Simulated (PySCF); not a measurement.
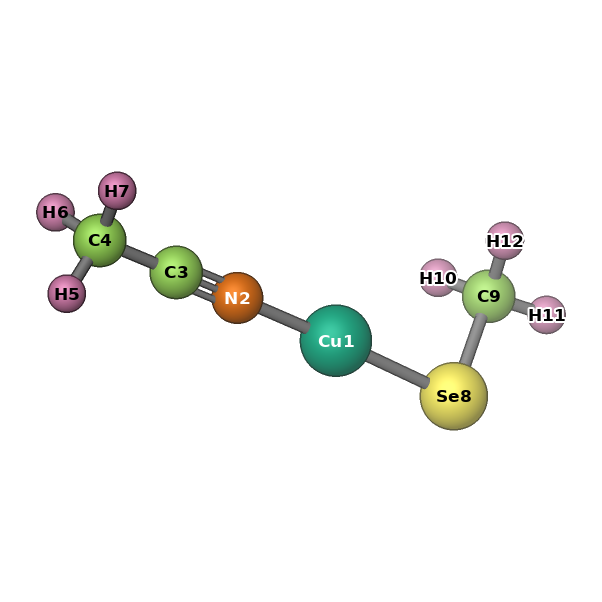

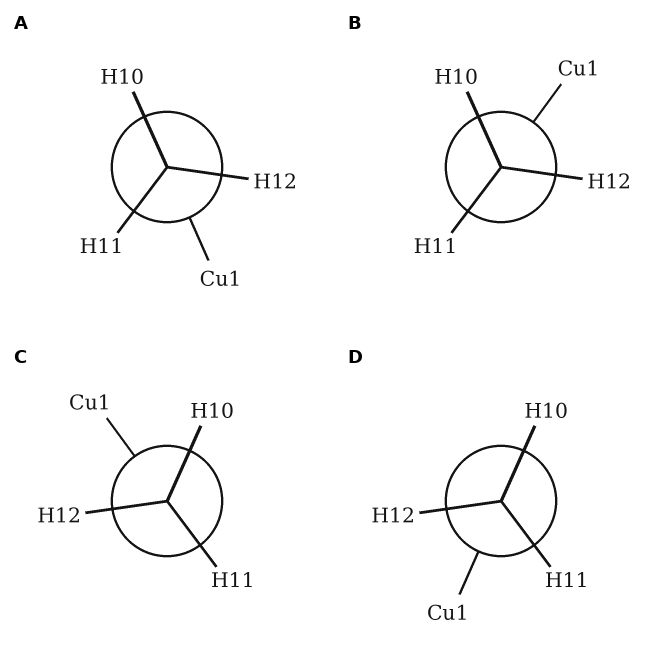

Distant atoms are faded towards the background colour. Bonds that would overlap in a projection are set slightly apart. The species is neutral and a spin singlet. The geometry was computed by an optimisation with PBE0-D3(BJ)/def2-SVP. No frequency run is at hand to confirm it as a minimum.

> Which Newman projection shows the view along C9–Se8, with C9 in front?

C. The torsion angle H10–C9–Se8–Cu1 is −60°, synclinal (gauche).

Time and hardware: the PBE0-D3(BJ)/def2-SVP geometry optimisation behind this (12 atoms in its input) took 1.7 min on one thread of Intel Xeon Platinum 8375C, with a peak memory of 0.62 GiB. The host was shared with other jobs.
